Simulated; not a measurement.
# Changed inputs in constrained RPA: KMnF3 (cubic perovskite) (Pm-3m)

Wanted: the sensitivity and cost of U and J for KMnF3 (cubic perovskite) (Pm-3m).

Calculated with an electronic-structure code; constrained RPA on LDA, plane waves, PAW.

The structure was built from a prototype and need not be the compound's stable phase.

## 1. Set-up

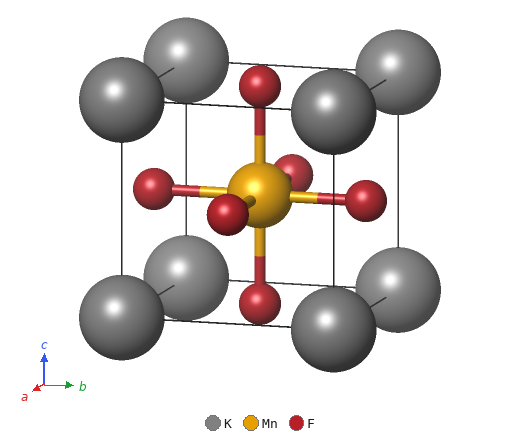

The starting structure, seen slightly off an axis (potassium grey, manganese orange, fluorine red). Some periodic images of atoms are drawn too.

The structure was relaxed with LDA. The structure type comes from a generator and need not be one that this composition takes. The structure was generated from a model, not taken from a measurement. The runs that relaxed it are not among those shown. The program's search for lower electronic states was switched off, so nothing shows that the state found is the lowest. The default PAW set here is soft_2. Its files were made with PBE.

## 2. Base: Mn d, bands v3 to c2, 4×4×4 mesh, medium accuracy

Constrained RPA screens the interaction with every transition except those inside the target bands, which a later many-body model would treat itself.

File input.yaml:

```yaml
crystal:
  lattice:
    - [0.0, -3.86870287, 0.0]
    - [0.0, 0.0, 3.86870287]
    - [-3.86870287, 0.0, 0.0]
  atoms:
    - { symbol: K, position: [0.0, 0.0, 0.0] }
    - { symbol: Mn, position: [0.5, 0.5, 0.5] }
    - { symbol: F, position: [0.5, 0.5, 0.0] }
    - { symbol: F, position: [0.5, 0.0, 0.5] }
    - { symbol: F, position: [0.0, 0.5, 0.5] }
kpoints:
  mp_grid: { grid: [6, 6, 6] }
hamiltonian:
  xc: lda
scf:
  occupations: { method: gaussian, width: 0.08 }
  n_extra_bands: 19
  max_iter: 150
  lower_state_search: "off"
output:
  crpa:
    kmesh: [4, 4, 4]
    target_bands: [v3, c2]
    projections: [{ species: Mn, l: d, shell: 3 }]
  local_orbitals:
    kmesh: [8, 8, 8]
    orbitals: [{ species: Mn, l: d, shell: 3 }]
    window: { bands: [v3, c2] }
    seedname: lo
```

Command:

```
$ dft run input.yaml --threads 4 --pin off --max-ram 9216MiB --backend cpu --events-out ev --progress --plain --runs-dir out
```

Numbers of over 12 decimals in the logs are rounded to 6 here.

Output:

```text
scf.n_extra_bands = 19 over 23 filled bands (N_el = 45.0): the run solves 42 bands
Engine: dft, aarch64-unknown-linux-gnu
Pseudopotentials: kind: paw
Pseudopotential: K, paw, valence charge 9, recommended cutoff 420 eV (normal), K.paw
Pseudopotential: Mn, paw, valence charge 15, recommended cutoff 420 eV (normal), Mn.paw
Pseudopotential: F, paw, valence charge 7, recommended cutoff 420 eV (normal), F.paw
Functional definition: SPW92
  exchange = slater_x
  correlation = pw_c
Crystal: 5 atoms, lattice volume = 57.902 Å³
Basis set: ecut = 420 eV, 1141 PW (Γ)
Bands: 42, of which v1, the nominal top of the filled ones, is band 23 counted from 1 (22 counted from 0)
Symmetry: 48 space group operations
Space group: Pm-3m (ITA 221), of the structure as read, at distance tolerance 3.9e-5 Å
k-points: 20 of 216
Non-local potential: K, projectors of the file, l = 0: 3, l = 1: 2, l = 2: 2
Non-local potential: Mn, projectors of the file, l = 0: 3, l = 1: 2, l = 2: 3, l = 3: 1
Non-local potential: F, projectors of the file, l = 0: 2, l = 1: 2, l = 2: 1
PAW form: soft (Blöchl's): semilocal exchange-correlation on the pseudo side does not see the compensation charge
PAW frozen core: K, regenerated for the run's functional, and the local potential with it (the file was generated under x = pbe(κ = 0.804, μ = 0.219515), c = pbe(β = 0.066725))
PAW frozen core: Mn, regenerated for the run's functional, and the local potential with it (the file was generated under x = pbe(κ = 0.804, μ = 0.219515), c = pbe(β = 0.066725))
PAW frozen core: F, regenerated for the run's functional, and the local potential with it (the file was generated under x = pbe(κ = 0.804, μ = 0.219515), c = pbe(β = 0.066725))
PAW one-centre angular grid: K, 110 points (default); XC on 64 Gauss nodes
PAW one-centre angular grid: Mn, 590 points (default); XC on 64 Gauss nodes
PAW one-centre angular grid: F, 110 points (default); XC on 64 Gauss nodes
Initial density: superposition of atomic densities (neutral atoms: chi_scale 0, normalization atom), corrected by the library's trained network
Initial wavefunctions: pseudopotential atomic-orbital guess
Functional: x = slater, c = lda
SCF iter   1: F=—  HF=-7720.918511 eV  |F-HF|=—  |Δ(HF+E_count)|=         —  Δρ=2.29e-2  dr2=1.84e-1  ethr=1.77e-3  ⟨swp⟩=5.2  Hψ=3580  notcnv=0  defer=167
preconditioner: auto → LDOS  [metal: Δε(μ)=0.006 eV  Ē_g=21.113 eV  σ=0.080 eV  W_gap=0.05  n_scr=18 (ndim 8)  ℏωp=28.9 eV  f_vac=0.044  D(μ)=6.25/eV (n_scr^D=80)  β→1.0]
SCF iter   2: F=—  HF=-7720.889756 eV  |F-HF|=—  |Δ(HF+E_count)|=   2.88e-2  Δρ=1.76e-2  dr2=8.46e-2  ethr=4.09e-4  ⟨swp⟩=2.1  Hψ=1555  notcnv=0  defer=226
[...]
NSCF: frozen V_eff on 38 k-points
NSCF: frozen V_eff on 10 k-points
[...]
cRPA screening: q 1/64
cRPA screening: q 2/64
cRPA screening: q 8/64 (q-point 3)
cRPA screening: q 11/64 (q-point 6)
cRPA screening: q 23/64 (q-point 7)
cRPA screening: q 35/64 (q-point 11)
cRPA screening: q 38/64 (q-point 22)
cRPA screening: q 46/64 (q-point 23)
cRPA screening: q 58/64 (q-point 27)
cRPA screening: q 64/64 (q-point 43)
SCF converged after 8 iterations
Free energy (F): -7720.858884 eV
Harris-Foulkes:  -7720.858884 eV  (|F-HF|=1.05e-8)
Internal energy: -7720.838565 eV  (E = F + TS)
E sigma→0 (E₀):  -7720.848725 eV
Entropy (-TS):   -0.020319 eV (-4.064 meV/atom)
Fermi energy:    10.404050 eV
--- Per-component energies (eV) ---
  E_band       = -417.488169
  E_kinetic    = 1180.357794
  E_local      = -4515.127163  (includes V_loc(G=0)·N_el)
  E_nonlocal   = 495.170993
  E_hartree    = 1784.733176
  E_xc         = -480.251066
  E_vxc        = -612.234742  (∫ρ·V_xc dr)
  E_paw        = -2550.770457  (= ΣΔE_a)
  E_vpaw       = -535.128626  (= ΣTr[D̂ρ^β])
  E_aug_tail   = 0.005985  (compensation charges beyond the density's cutoff)
  E_ewald      = -3635.939036
  E_core_change = 0.981208  (= ΣΔE_core)
  E_smearing   = -0.020319  (= −TS)
  E_closure    = 0.000000  (closes the sum)
  Σ components = -7720.858884   (vs F -7720.858884, Δ=0.00e0)
--- Band table (eV; the first three rows and the last of 20) ---
  k-point 0: bands = [... 19 lower, 4.0113, 9.3270, 9.3270, 9.3270, 10.3398, 10.3398, 12.4914, 14.7227, ... 15 higher]
  k-point 1: bands = [... 19 lower, 3.9319, 9.3440, 9.5477, 9.5477, 10.3431, 10.7148, 13.0132, 14.9904, ... 15 higher]
  k-point 2: bands = [... 19 lower, 3.8086, 9.3783, 9.9744, 9.9744, 10.3489, 11.2927, 14.2642, 15.5547, ... 15 higher]
  k-point 19: bands = [... 19 lower, 4.4015, 10.6983, 10.6983, 10.6983, 12.7972, 12.7972, 15.4176, 15.4176, ... 15 higher]
--- cRPA (band scheme, projected local orbitals): target bands 21..25 (1-based), 5 Wannier function(s), 4×4×4 mesh, 50 bands' worth read of 55 solved, ecut_chi 136.0 eV, v(q+G=0) probe_charge, pair densities all_electron ---
  bands read: the sum over 50 bands ends inside a degenerate multiplet in 7 slots, whose members it reads at an even weight; the widest, k=42: bands 49 to 51 (counted from 1) at 2/3 each
  χ-basis size per q: N_G = 203..228
  window electrons = 5.0000, filled by tetrahedron_uncorrected; constrained ε̄⁻¹(q = 0, 0) head = 0.381555; min gauge Gram eig = 0.7347
  Kanamori averages over each shell's own Wannier functions (sites counted from 0, functions from 1):
    Site 1, 3D, 5 of 5 d orbitals (Wannier functions 1, 2, 3, 4, 5; wannier90's mr 1, 2, 3, 4, 5):
      screened: U = 7.0050 eV, U' = 5.8798 eV, J = 0.5703 eV
      screened d-shell averages: U_bar = F0 = 6.1049 eV, J_bar = 0.7953 eV
      screened, to within: U = 1.7e-2 eV, U' = 1.7e-2 eV, J = 1.1e-3 eV
      screened d-shell averages, to within: U_bar = 1.6e-2 eV, J_bar = 1.5e-3 eV
      bare: V = 20.5126 eV, V' = 19.0861 eV, J = 0.6936 eV
      bare d-shell averages: V_bar = F0 = 19.3714 eV, J_bar = 0.9789 eV
  Hermiticity witness max|P − P†| over intra, direct and exchange elements: 1.07e-14 eV (screened), 2.76e-19 eV (bare)
  Reality witness max|Im| over intra, direct and exchange elements: 4.57e-18 eV (screened), 6.66e-18 eV (bare)
```

Elapsed: 62 s, on 4 threads of Arm Neoverse V2, shared host; peak memory 0.55 GiB; 3.9 min of CPU time.

Reading the cycles: dr2 is the Hartree energy of the density residual (eV), the measure of convergence; HF is the Harris–Foulkes estimate of the energy, which meets the free energy F at convergence.

This step gave:

```yaml
u: 7.005 eV
u_prime_inter_orbital: 5.880 eV
j: 0.5703 eV
bare_v: 20.51 eV
bare_j: 0.6936 eV
stated_bound_on_u: 0.01682 eV
u_over_bare_v: 0.3415
electrons_in_the_window: 5.000
head_of_the_constrained_inverse_dielectric_matrix: 0.3816
least_eigenvalue_of_the_projection_s_overlap: 0.7347
target_functions: 5
bands_in_the_sums: 50
r_m_s_miss_of_the_model_bands: 3.47e-5 eV
width_of_the_target_bands: 3.470 eV
weight_of_the_projected_orbitals_in_the_window: 0.8821
```

On the Mn d shell, screening brings the on-site interaction from 20.5 eV down to U = 7.01 eV.

## 3. Changed: 6×6×6 mesh

input.yaml: that of step 2 with these lines changed.

```diff
@@ -22,9 +22,4 @@
   crpa:
-    kmesh: [4, 4, 4]
+    kmesh: [6, 6, 6]
     target_bands: [v3, c2]
     projections: [{ species: Mn, l: d, shell: 3 }]
-  local_orbitals:
-    kmesh: [8, 8, 8]
-    orbitals: [{ species: Mn, l: d, shell: 3 }]
-    window: { bands: [v3, c2] }
-    seedname: lo
```

Output:

```text
[...]
Crystal: 5 atoms, lattice volume = 57.902 Å³
Basis set: ecut = 420 eV, 1141 PW (Γ)
Bands: 42, of which v1, the nominal top of the filled ones, is band 23 counted from 1 (22 counted from 0)
Symmetry: 48 space group operations
[...]
k-points: 20 of 216
[...]
SCF iter   1: F=—  HF=-7720.918511 eV  |F-HF|=—  |Δ(HF+E_count)|=         —  Δρ=2.29e-2  dr2=1.84e-1  ethr=1.77e-3  ⟨swp⟩=5.2  Hψ=3580  notcnv=0  defer=167
[...]
SCF iter   8: F=-7720.858884 eV  HF=-7720.858884 eV  |F-HF|=1.05e-8  |Δ(HF+E_count)|=   3.12e-8  Δρ=8.42e-6  dr2=2.20e-8  ethr=2.22e-10  ⟨swp⟩=10.2  Hψ=4075  notcnv=0
SCF 1 converged in 8 iterations: F = -7720.858884 eV  dr2 = 2.20e-8
[...]
NSCF: frozen V_eff on 20 k-points
[...]
cRPA screening: q 1/216
cRPA screening: q 2/216
cRPA screening: q 8/216 (q-point 3)
cRPA screening: q 14/216 (q-point 4)
cRPA screening: q 17/216 (q-point 8)
[...]
E sigma→0 (E₀):  -7720.848725 eV
Entropy (-TS):   -0.020319 eV (-4.064 meV/atom)
Fermi energy:    10.404050 eV
[...]
--- Band table (eV; the first three rows and the last of 20) ---
  k-point 0: bands = [... 19 lower, 4.0113, 9.3270, 9.3270, 9.3270, 10.3398, 10.3398, 12.4914, 14.7227, ... 15 higher]
  k-point 1: bands = [... 19 lower, 3.9319, 9.3440, 9.5477, 9.5477, 10.3431, 10.7148, 13.0132, 14.9904, ... 15 higher]
  k-point 2: bands = [... 19 lower, 3.8086, 9.3783, 9.9744, 9.9744, 10.3489, 11.2927, 14.2642, 15.5547, ... 15 higher]
  k-point 19: bands = [... 19 lower, 4.4015, 10.6983, 10.6983, 10.6983, 12.7972, 12.7972, 15.4176, 15.4176, ... 15 higher]
[...]
χ-basis size per q: N_G = 196..228
[...]
screened: U = 7.0038 eV, U' = 5.8785 eV, J = 0.5702 eV
      screened d-shell averages: U_bar = F0 = 6.1036 eV, J_bar = 0.7952 eV
      screened, to within: U = 1.7e-2 eV, U' = 1.7e-2 eV, J = 9.5e-4 eV
      screened d-shell averages, to within: U_bar = 1.5e-2 eV, J_bar = 1.4e-3 eV
      bare: V = 20.4980 eV, V' = 19.0717 eV, J = 0.6935 eV
      bare d-shell averages: V_bar = F0 = 19.3570 eV, J_bar = 0.9787 eV
[...]
[key lines of the parts left out:]
SCF converged after 8 iterations
Free energy (F): -7720.858884 eV
```

Wall time 6.5 min (4 threads); peak memory 0.73 GiB.

Numbers from this step:

- U: 7.004 eV
- U prime (inter-orbital): 5.879 eV
- J: 0.5702 eV
- bare V: 20.50 eV
- bare J: 0.6935 eV
- stated bound on U: 0.01619 eV
- U over bare V: 0.3417
- electrons in the window: 5.000
- head of the constrained inverse dielectric matrix: 0.3830
- least eigenvalue of the projection's overlap: 0.7347
- target functions: 5
- bands in the sums: 50
- width of the target bands: 3.470 eV
- weight of the projected orbitals in the window: 0.8821

On the Mn d shell, screening brings the on-site interaction from 20.5 eV down to U = 7.00 eV.

## 4. Changed: 2×2×2 mesh

input.yaml: that of step 3 with these lines changed.

```diff
@@ -22,3 +22,3 @@
   crpa:
-    kmesh: [6, 6, 6]
+    kmesh: [2, 2, 2]
     target_bands: [v3, c2]
```

Output:

```text
[...]
Crystal: 5 atoms, lattice volume = 57.902 Å³
Basis set: ecut = 420 eV, 1141 PW (Γ)
Bands: 42, of which v1, the nominal top of the filled ones, is band 23 counted from 1 (22 counted from 0)
Symmetry: 48 space group operations
[...]
k-points: 20 of 216
[...]
χ-basis size per q: N_G = 203..228
[...]
screened: U = 7.3819 eV, U' = 6.2384 eV, J = 0.5766 eV
      screened d-shell averages: U_bar = F0 = 6.4671 eV, J_bar = 0.8053 eV
      screened, to within: U = 1.2e-2 eV, U' = 1.2e-2 eV, J = 8.9e-4 eV
      screened d-shell averages, to within: U_bar = 1.1e-2 eV, J_bar = 1.3e-3 eV
      bare: V = 20.7729 eV, V' = 19.3342 eV, J = 0.7005 eV
      bare d-shell averages: V_bar = F0 = 19.6220 eV, J_bar = 0.9882 eV
[...]
[key lines of the parts left out:]
SCF converged after 8 iterations
Free energy (F): -7720.858884 eV
Fermi energy:    10.404050 eV
```

Elapsed: 7.6 s, on 4 threads; peak memory 0.46 GiB; 26 s of CPU time.

Numbers from this step:

- U: 7.382 eV
- U prime (inter-orbital): 6.238 eV
- J: 0.5766 eV
- bare V: 20.77 eV
- bare J: 0.7005 eV
- stated bound on U: 0.01188 eV
- U over bare V: 0.3554
- electrons in the window: 5.000
- head of the constrained inverse dielectric matrix: 0.3618
- least eigenvalue of the projection's overlap: 0.7347
- target functions: 5
- bands in the sums: 50
- width of the target bands: 3.470 eV
- weight of the projected orbitals in the window: 0.8821

On the Mn d shell, screening brings the on-site interaction from 20.8 eV down to U = 7.38 eV.

## 5. Changed: sums over states

input.yaml: that of step 4 with these lines changed.

```diff
@@ -22,4 +22,7 @@
   crpa:
-    kmesh: [2, 2, 2]
+    kmesh: [4, 4, 4]
     target_bands: [v3, c2]
     projections: [{ species: Mn, l: d, shell: 3 }]
+    accuracy: sum_over_states
+    n_empty_bands: 92
+    ecut_chi: 136
```

Output:

```text
[...]
Crystal: 5 atoms, lattice volume = 57.902 Å³
Basis set: ecut = 420 eV, 1141 PW (Γ)
Bands: 42, of which v1, the nominal top of the filled ones, is band 23 counted from 1 (22 counted from 0)
Symmetry: 48 space group operations
[...]
k-points: 20 of 216
[...]
χ-basis size per q: N_G = 203..228
[...]
U and J over all bands: no bound (output.crpa.accuracy: sum_over_states); those below are of the sums over the bands read on the sphere of ecut_chi, with what the atoms add
[...]
screened: U = 7.0829 eV, U' = 5.8628 eV, J = 0.5996 eV
      screened d-shell averages: U_bar = F0 = 6.1068 eV, J_bar = 0.8436 eV
      bare: V = 20.5126 eV, V' = 19.0861 eV, J = 0.6936 eV
      bare d-shell averages: V_bar = F0 = 19.3714 eV, J_bar = 0.9789 eV
[...]
[key lines of the parts left out:]
SCF converged after 8 iterations
Free energy (F): -7720.858884 eV
Fermi energy:    10.404050 eV
```

It took 8.6 s on 4 threads; peak memory 0.58 GiB.

This variant gives U = 7.08 eV against 7.01 eV. It is a finite sum over empty states with no bound on its error and stays out of the table below.

## 6. Changed: smooth pair densities

input.yaml: that of step 5 with these lines changed.

```diff
@@ -25,4 +25,2 @@
     projections: [{ species: Mn, l: d, shell: 3 }]
-    accuracy: sum_over_states
-    n_empty_bands: 92
-    ecut_chi: 136
+    pair_densities: pseudo
```

Output:

```text
[...]
Crystal: 5 atoms, lattice volume = 57.902 Å³
Basis set: ecut = 420 eV, 1141 PW (Γ)
Bands: 42, of which v1, the nominal top of the filled ones, is band 23 counted from 1 (22 counted from 0)
Symmetry: 48 space group operations
[...]
k-points: 20 of 216
[...]
screened, to within: U = 2.2e-3 eV, U' = 2.2e-3 eV, J = 1.9e-4 eV
      screened d-shell averages, to within: U_bar = 1.9e-3 eV, J_bar = 2.5e-4 eV
      screened, sum over states alone: U = 7.6095 eV, U' = 6.2502 eV, J = 0.6687 eV
      screened d-shell averages, sum over states alone: U_bar = F0 = 6.5221 eV, J_bar = 0.9406 eV
      bare: V = 20.5126 eV, V' = 19.0861 eV, J = 0.6936 eV
      bare d-shell averages: V_bar = F0 = 19.3714 eV, J_bar = 0.9789 eV
[...]
[key lines of the parts left out:]
SCF converged after 8 iterations
Free energy (F): -7720.858884 eV
Fermi energy:    10.404050 eV
```

It took 86 s on 4 threads; peak memory 0.47 GiB; 5.4 min of CPU time.

This step gave:

```yaml
u: 7.053 eV
u_prime_inter_orbital: 5.879 eV
j: 0.5968 eV
bare_v: 20.51 eV
bare_j: 0.6936 eV
stated_bound_on_u: 0.002144 eV
u_over_bare_v: 0.3438
electrons_in_the_window: 5.000
head_of_the_constrained_inverse_dielectric_matrix: 0.3819
least_eigenvalue_of_the_projection_s_overlap: 0.7347
target_functions: 5
bands_in_the_sums: 50
width_of_the_target_bands: 3.470 eV
weight_of_the_projected_orbitals_in_the_window: 0.8821
```

On the Mn d shell, screening brings the on-site interaction from 20.5 eV down to U = 7.05 eV.

(Continued in part 2 of 2.)

[Paths, hosts, dates, memory and timing lines, banners, echoed tables and standing remarks are left out of the program output.]

[Logs are printed without paths, hosts, clocks, repeated set-up lines and the standing remarks that a program may print on its own settings, such as how far it seeks lower states.]

[Runs of the session that timed out or met a known fault of the program may be left out.]

[Hosts, paths, dates, database ids (printed as entryN), source tags and the programs' standing remarks are cut or masked in the printed files.]
